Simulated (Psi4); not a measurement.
PO: property calculation

The run: property calculation of PO (Phosphorus monoxide), multiplicity 2, SMILES O=[P]. Method and program: PBE/pcseg-3, UKS (Psi4 1.11).

The geometry comes from this level: GFN2-xTB.

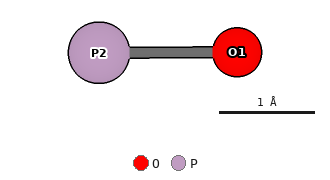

Figure 1. The input geometry (ball-and-stick view, seen on its broad side; atoms are numbered from 1 in the order of the input). Bond lengths as drawn: O–P 1.46 Å.

**Input (op.py)**
```python
import psi4

psi4.set_memory(1600000000)
psi4.set_num_threads(1)
psi4.set_output_file('run.log', False)

mol = psi4.geometry("""
0 2
O      0.000000     0.000000     0.000000
P      0.000000     0.000000     1.455090
symmetry c1
""")

options = {'basis': 'pcseg-3', 'reference': 'uks', 'puream': True, 'scf_type': 'pk', 'dft_radial_points': 99, 'dft_spherical_points': 590, 'maxiter': 150}
psi4.set_options(options)

result, w = psi4.energy('PBE', return_wfn=True)
psi4.oeprop(w, 'DIPOLE', 'QUADRUPOLE', 'MULLIKEN_CHARGES', 'LOWDIN_CHARGES')
print(f'PBE energy: {result:.10f} Eh')
for k, v in sorted(psi4.core.scalar_variables().items()):
    print(f'{k:45s} {v:18.10f}')
```

Run on 1 thread of AMD EPYC (Zen 3), 24 GiB of memory available, shared host.

Command:
```bash
python op.py
```

**What the program printed**
```
h
    h
    h

    -----------------------------------------------------------------------

    Memory:     1.5 GiB
    Threads:    1
                ecpint, einsums, f̶o̶r̶t̶e̶, gauxc, gcp, g̶d̶m̶a̶, geometric, g̶p̶u̶_̶d̶f̶c̶c̶,
                i̶n̶t̶e̶g̶r̶a̶t̶o̶r̶x̶x̶, i̶p̶i̶, libefp, m̶d̶i̶, m̶p̶2̶d̶, m̶r̶c̶c̶, ooo,
                o̶p̶e̶n̶f̶e̶r̶m̶i̶o̶n̶p̶s̶i̶4̶, pcmsolver, p̶s̶i̶4̶f̶o̶c̶k̶c̶i̶, p̶s̶i̶x̶a̶s̶,
                p̶y̶e̶i̶n̶s̶u̶m̶s̶, r̶e̶s̶p̶, s̶i̶m̶i̶n̶t̶, s̶n̶s̶m̶p̶2̶,
                v̶2̶r̶d̶m̶_̶c̶a̶s̶s̶c̶f̶

   => Loading Basis Set <=

    Name: PCSEG-3
    Role: ORBITAL
    Keyword: BASIS

         ---------------------------------------------------------
                                   SCF
                              UKS Reference
                        1 Threads,   1525 MiB Core
         ---------------------------------------------------------

  ==> Geometry <==

    Molecular point group: c1
    Full point group: C_inf_v

    Geometry (in Angstrom), charge = 0, multiplicity = 2:

       Center              X                  Y                   Z               Mass
    ------------   -----------------  -----------------  -----------------  -----------------
         O            0.000000000000     0.000000000000    -0.959567409422    15.994914619570
         P            0.000000000000     0.000000000000     0.495522590578    30.973761998420

  Running in c1 symmetry.

  Rotational constants: A = ************  B =      0.75483  C =      0.75483 [cm^-1]
  Rotational constants: A = ************  B =  22629.23788  C =  22629.23788 [MHz]
  Nuclear repulsion =   43.640781862565198

  Charge       = 0
  Multiplicity = 2
  Electrons    = 23
  Nalpha       = 12
  Nbeta        = 11

  ==> Algorithm <==

  SCF Algorithm Type is PK.
  DIIS enabled.
  MOM disabled.
  Fractional occupation disabled.
  Guess Type is SAD.
  Energy threshold   = 1.00e-06
  Density threshold  = 1.00e-06
  Integral threshold = 1.00e-12

  ==> Primary Basis <==

  Basis Set: PCSEG-3
    Blend: PCSEG-3
    Number of shells: 34
    Number of basis functions: 124
    Number of Cartesian functions: 156
    Spherical Harmonics?: true
    Max angular momentum: 4

  ==> DFT Potential <==

   => LibXC <=

    Version 7.1.2

   => Composite Functional: PBE <=

    PBE GGA Exchange-Correlation Functional

    Deriv               =              1
    GGA                 =           TRUE
    Meta                =          FALSE

    Exchange Hybrid     =          FALSE
    MP2 Hybrid          =          FALSE

   => Exchange Functionals <=

    1.0000     XC_GGA_X_PBE

   => Correlation Functionals <=

    1.0000     XC_GGA_C_PBE

   => LibXC Density Thresholds  <==

    XC_GGA_C_PBE:  1.00E-12
    XC_GGA_X_PBE:  1.00E-15

   => Molecular Quadrature <=

    Radial Scheme          =       TREUTLER
    Pruning Scheme         =           NONE
    Nuclear Scheme         =       TREUTLER

    Blocking Scheme        =         OCTREE
    BS radius alpha        =              1
    Pruning alpha          =              1
    Radial Points          =             99
    Spherical Points       =            590
    Total Points           =         113161
    Total Blocks           =            932
    Max Points             =            255
    Max Functions          =            123
    Weights Tolerance      =       1.00E-15

  ==> Integral Setup <==

  Using in-core PK algorithm.
   Calculation information:
      Number of atoms:                   2
      Number of AO shells:              34
      Number of primitives:             73
      Number of atomic orbitals:       156
      Number of basis functions:       124

      Integral cutoff                 1.00e-12
      Number of threads:                 1

  Performing in-core PK
  Using 60070250 doubles for integral storage.
  We computed 174887 shell quartets total.
  Whereas there are 177310 unique shell quartets.

  ==> DiskJK: Disk-Based J/K Matrices <==

    J tasked:                  Yes
    K tasked:                   No
    wK tasked:                  No
    Memory [MiB]:             1029
    Schwarz Cutoff:          1E-12

  Cached 25.0% of DFT collocation blocks in 0.084 [GiB].

  Minimum eigenvalue in the overlap matrix is 4.0561187303E-04.
  Reciprocal condition number of the overlap matrix is 8.0727946476E-05.
    Using symmetric orthogonalization.

  ==> Pre-Iterations <==

  SCF Guess: Superposition of Atomic Densities via on-the-fly atomic UHF (no occupation information).

   -------------------------
    Irrep   Nso     Nmo
   -------------------------
     A        124     124
   -------------------------
    Total     124     124
   -------------------------

  ==> Iterations <==

                        Total Energy        Delta E     RMS |[F,P]|

   @UKS iter SAD:  -416.06335190955969   -4.16063e+02   0.00000e+00
   @UKS iter   1:  -416.09907668802958   -3.57248e-02   6.91071e-03 ADIIS/DIIS
   @UKS iter   2:  -412.64253683438795    3.45654e+00   1.97699e-02 ADIIS/DIIS
   @UKS iter   3:  -416.35857364633040   -3.71604e+00   1.59971e-03 ADIIS/DIIS
   @UKS iter   4:  -416.36077289974384   -2.19925e-03   1.35380e-03 ADIIS/DIIS
   @UKS iter   5:  -416.37365095466379   -1.28781e-02   2.34545e-04 ADIIS/DIIS
   @UKS iter   6:  -416.37403755536502   -3.86601e-04   8.36741e-05 DIIS
   @UKS iter   7:  -416.37407683264320   -3.92773e-05   1.58315e-05 DIIS
   @UKS iter   8:  -416.37407867675591   -1.84411e-06   9.39036e-07 DIIS
   @UKS iter   9:  -416.37407868576048   -9.00457e-09   3.97111e-07 DIIS
  Energy and wave function converged.

  ==> Post-Iterations <==

   Electrons on quadrature grid:
      Nalpha   =   11.9999999713 ; deviation = -2.870e-08
      Nbeta    =   10.9999999751 ; deviation = -2.494e-08
      Ntotal   =   22.9999999464 ; deviation = -5.364e-08

   @Spin Contamination Metric:   3.291562864E-03
   @S^2 Expected:                7.500000000E-01
   @S^2 Observed:                7.532915629E-01
   @S   Expected:                5.000000000E-01
   @S   Observed:                5.000000000E-01

    Orbital Energies [Eh]
    ---------------------

    Alpha Occupied:

       1A    -76.348155     2A    -18.790530     3A     -6.364156
       4A     -4.584100     5A     -4.578436     6A     -4.575834
       7A     -0.951182     8A     -0.503952     9A     -0.365894
      10A     -0.364612    11A     -0.351246    12A     -0.166009

    Alpha Virtual:

      13A     -0.159058    14A     -0.019794    15A      0.073651
      16A      0.075527    17A      0.077342    18A      0.131681
      19A      0.178617    20A      0.178943    21A      0.195110
      22A      0.198947    23A      0.214392    24A      0.325851
      25A      0.327875    26A      0.519048    27A      0.568698
      28A      0.573210    29A      0.626238    30A      0.685694
      31A      0.685705    32A      0.695280    33A      0.808883
      34A      0.856970    35A      0.857101    36A      0.936602
      37A      0.937535    38A      1.050233    39A      1.052956
      40A      1.108715    41A      1.145133    42A      1.147739
      43A      1.215238    44A      1.216212    45A      1.339319
      46A      1.370491    47A      1.373494    48A      1.709406
      49A      1.712393    50A      1.758130    51A      2.007304
      52A      2.253330    53A      2.253939    54A      2.330502
      55A      2.332402    56A      2.442444    57A      2.443585
      58A      2.485142    59A      2.784179    60A      2.784574
      61A      2.797266    62A      2.891602    63A      2.893561
      64A      2.951747    65A      2.951984    66A      3.133391
      67A      3.136639    68A      3.209120    69A      3.279112
      70A      3.279359    71A      3.369700    72A      3.610663
      73A      3.612101    74A      3.700568    75A      3.766390
      76A      3.768770    77A      3.852067    78A      3.854175
      79A      4.091068    80A      4.113224    81A      4.114258
      82A      4.523644    83A      4.523886    84A      4.612666
      85A      4.614186    86A      4.757656    87A      4.758569
      88A      5.102162    89A      5.165322    90A      5.168781
      91A      6.555751    92A      6.586533    93A      6.587580
      94A      6.906572    95A      6.906722    96A      7.195903
      97A      7.545430    98A      7.545432    99A      7.591423
     100A      7.591451   101A      7.830978   102A      7.831412
     103A      8.257402   104A      8.259259   105A      8.428271
     106A      9.263890   107A      9.263956   108A      9.588531
     109A      9.589144   110A     10.087217   111A     10.155044
     112A     10.155443   113A     15.464341   114A     17.195827
     115A     17.195975   116A     17.446874   117A     17.451525
     118A     18.229743   119A     21.731572   120A     21.732506
     121A     22.024186   122A     22.031594   123A     22.093221
     124A     42.699146

    Beta Occupied:

       1A    -76.345580     2A    -18.784798     3A     -6.361365
       4A     -4.582494     5A     -4.574346     6A     -4.570343
       7A     -0.941678     8A     -0.482824     9A     -0.361372
      10A     -0.338225    11A     -0.337909

    Beta Virtual:

      12A     -0.148124    13A     -0.113307    14A     -0.009540
      15A      0.085477    16A      0.087907    17A      0.097158
      18A      0.135779    19A      0.181345    20A      0.189844
      21A      0.223086    22A      0.229191    23A      0.231000
      24A      0.331408    25A      0.354779    26A      0.535441
      27A      0.581662    28A      0.604327    29A      0.635461
      30A      0.693879    31A      0.694571    32A      0.702131
      33A      0.812644    34A      0.859378    35A      0.869890
      36A      0.941087    37A      0.960445    38A      1.075236
      39A      1.078276    40A      1.122661    41A      1.145507
      42A      1.164858    43A      1.259257    44A      1.259278
      45A      1.344729    46A      1.395888    47A      1.395981
      48A      1.716482    49A      1.743339    50A      1.773200
      51A      2.027529    52A      2.264500    53A      2.264786
      54A      2.335959    55A      2.362540    56A      2.443694
      57A      2.462769    58A      2.490911    59A      2.803549
      60A      2.804456    61A      2.804460    62A      2.908081
      63A      2.908387    64A      3.000302    65A      3.000304
      66A      3.140494    67A      3.162278    68A      3.218955
      69A      3.298736    70A      3.298789    71A      3.383898
      72A      3.613086    73A      3.632919    74A      3.709567
      75A      3.769802    76A      3.793249    77A      3.872594
      78A      3.873531    79A      4.098428    80A      4.124195
      81A      4.124369    82A      4.549628    83A      4.549630
      84A      4.628894    85A      4.628983    86A      4.757611
      87A      4.780000    88A      5.107639    89A      5.165001
      90A      5.182221    91A      6.563642    92A      6.607696
      93A      6.608518    94A      6.907804    95A      6.924352
      96A      7.201576    97A      7.560935    98A      7.560936
      99A      7.602254   100A      7.602256   101A      7.840022
     102A      7.840135   103A      8.258994   104A      8.275552
     105A      8.436094   106A      9.285248   107A      9.285256
     108A      9.602772   109A      9.603059   110A     10.096144
     111A     10.156843   112A     10.174565   113A     15.476934
     114A     17.201673   115A     17.201744   116A     17.447009
     117A     17.457018   118A     18.232396   119A     21.756958
     120A     21.757229   121A     22.033024   122A     22.049868
     123A     22.104182   124A     42.705647

    Final Occupation by Irrep:
              A
    DOCC [    11 ]
    SOCC [     1 ]
    NA   [    12 ]
    NB   [    11 ]

  @UKS Final Energy:  -416.37407868576048

   => Energetics <=

    Nuclear Repulsion Energy =             43.6407818625651984
    One-Electron Energy =                -662.0008080150125807
    Two-Electron Energy =                 233.5500787300571233
    DFT Exchange-Correlation Energy =     -31.5641312633702036
    Empirical Dispersion Energy =           0.0000000000000000
    VV10 Nonlocal Energy =                  0.0000000000000000
    Total Energy =                       -416.3740786857604803

  UHF NO Occupations:
  HONO-2 :   10  A 1.9997081
  HONO-1 :   11  A 1.9987962
  HONO-0 :   12  A 1.0000000
  LUNO+0 :   13  A 0.0012038
  LUNO+1 :   14  A 0.0002919
  LUNO+2 :   15  A 0.0001077
  LUNO+3 :   16  A 0.0000298

Computation Completed

Properties will be evaluated at   0.000000,   0.000000,   0.000000 [a0]

Properties computed using the SCF density matrix

 Multipole Moments:

 ------------------------------------------------------------------------------------
     Multipole            Electronic (a.u.)      Nuclear  (a.u.)        Total (a.u.)
 ------------------------------------------------------------------------------------

 L = 1.  Multiply by 2.5417464519 to convert [e a0] to [Debye]
 Dipole X            :          0.0000000            0.0000000            0.0000000
 Dipole Y            :          0.0000000            0.0000000            0.0000000
 Dipole Z            :          1.1516903           -0.4605270            0.6911632
 Magnitude           :                                                    0.6911632

 ------------------------------------------------------------------------------------

	total time  =         13 seconds =       0.22 minutes

Properties will be evaluated at   0.000000,   0.000000,   0.000000 [a0]
OEProp: No title given, name of density matrix used for the following properties is 'SCF alpha density'

 Multipole Moments:

 ------------------------------------------------------------------------------------
     Multipole            Electronic (a.u.)      Nuclear  (a.u.)        Total (a.u.)
 ------------------------------------------------------------------------------------

 L = 1.  Multiply by 2.5417464519 to convert [e a0] to [Debye]
 Dipole X            :          0.0000000            0.0000000            0.0000000
 Dipole Y            :          0.0000000            0.0000000            0.0000000
 Dipole Z            :          1.1516903           -0.4605270            0.6911632
 Magnitude           :                                                    0.6911632

 L = 2.  Multiply by 1.3450342976 to convert [e a0^2] to [Debye ang]
 Quadrupole XX       :        -13.8803183            0.0000000          -13.8803183
 Quadrupole XY       :          0.7690290            0.0000000            0.7690290
 Quadrupole XZ       :          0.0000000            0.0000000            0.0000000
 Quadrupole YY       :        -12.3091794            0.0000000          -12.3091794
 Quadrupole YZ       :          0.0000000            0.0000000            0.0000000
 Quadrupole ZZ       :        -53.9356142           39.4577540          -14.4778602
 Traceless XX        :         12.8280524          -13.1525847           -0.3245323
 Traceless YY        :         14.3991912          -13.1525847            1.2466066
 Traceless ZZ        :        -27.2272436           26.3051693           -0.9220742

 ------------------------------------------------------------------------------------
  Mulliken Charges: (a.u.)
   Center  Symbol    Alpha    Beta     Spin     Total
       1     O     4.22678  4.07441  0.15237 -0.30119
       2     P     7.77322  6.92559  0.84763  0.30119

   Total alpha = 12.00000, Total beta = 11.00000, Total charge = -0.00000

  Lowdin Charges: (a.u.)
   Center  Symbol    Alpha    Beta     Spin     Total
       1     O     4.29330  4.07047  0.22283 -0.36377
       2     P     7.70670  6.92953  0.77717  0.36377

  Total alpha = 12.00000, Total beta = 11.00000, Total charge = -0.00000
```

**Standard output**
```
PBE energy: -416.3740786858 Eh
CURRENT ENERGY                                   -416.3740786858
CURRENT REFERENCE ENERGY                         -416.3740786858
DD SOLVATION ENERGY                                 0.0000000000
DFT FUNCTIONAL TOTAL ENERGY                      -416.3740786858
DFT TOTAL ENERGY                                 -416.3740786858
DFT VV10 ENERGY                                     0.0000000000
DFT XC ENERGY                                     -31.5641312634
GRID ELECTRONS ALPHA                               11.9999999713
GRID ELECTRONS BETA                                10.9999999751
GRID ELECTRONS TOTAL                               22.9999999464
NUCLEAR REPULSION ENERGY                           43.6407818626
ONE-ELECTRON ENERGY                              -662.0008080150
PCM POLARIZATION ENERGY                             0.0000000000
PE ENERGY                                           0.0000000000
SCF ITERATION ENERGY                             -416.3740786858
SCF ITERATIONS                                      9.0000000000
SCF TOTAL ENERGY                                 -416.3740786858
TWO-ELECTRON ENERGY                               233.5500787301
XC GRID RADIAL POINTS                              99.0000000000
XC GRID SPHERICAL POINTS                          590.0000000000
XC GRID TOTAL POINTS                           113161.0000000000
```

**Key numbers**

```csv
quantity,value
outcome,converged
total energy,−416.374079 hartree
basis functions,124
⟨S²⟩,0.753
dipole moment,1.76 D
wall time,14 s
peak memory,0.84 GiB
```
